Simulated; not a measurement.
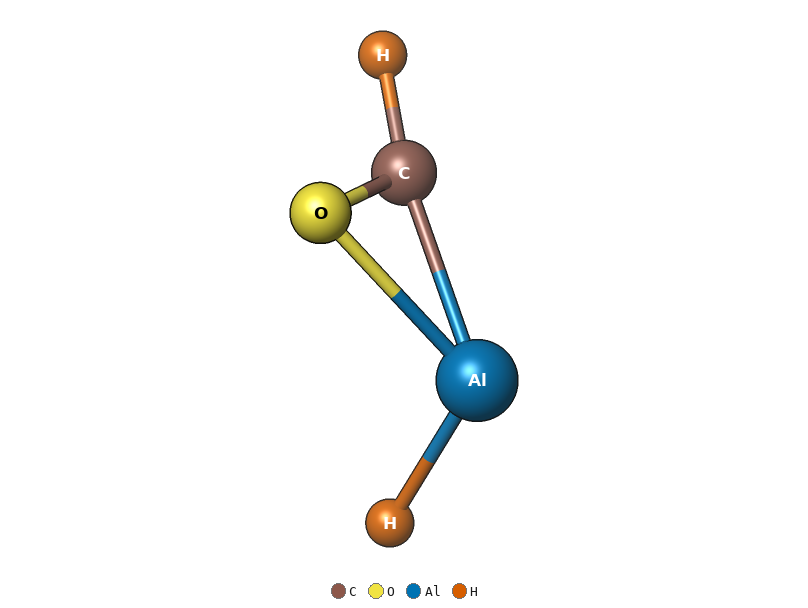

The species is neutral and a spin doublet. The computed structure is the end point of a PBE0-D4/def2-TZVP optimisation. No frequency run is at hand to confirm it as a minimum. Method: UHF-CCSD(T), frozen core/def2-TZVPP.

Question: Estimate the T1 diagnostic.

Answer: 0.020.

Question: What is the ⟨S²⟩ of the determinant?

Answer: 0.758.

Cost: the CCSD(T)/def2-TZVPP run behind this (5 atoms in its input) took 30 s on 2 threads of Arm Neoverse V1. The host was shared with other jobs. The program was a development build.
